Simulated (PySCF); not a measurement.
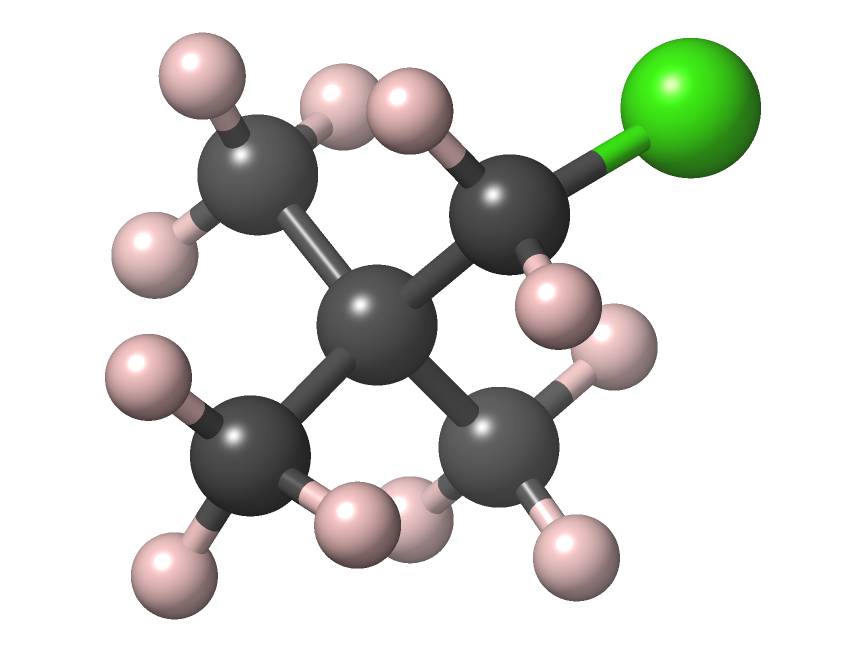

Rendered structure (ball-and-stick style). Colours: carbon dark grey, chlorine green, hydrogen pink.

Geometry: a frame of a GFN2-xTB molecular-dynamics simulation, not a minimum.

Identify the structure.

Formula C₅H₁₁Cl. Its SMILES string is `CC(C)(C)CCl`. It has no ring. Among its groups: C–Cl bond. Coordination: 5 C tetrahedral.

The PBE0/pcSseg-1 NMR shielding run behind this (17 atoms in its input) needed 49 s (wall time) on one thread (processor not recorded).
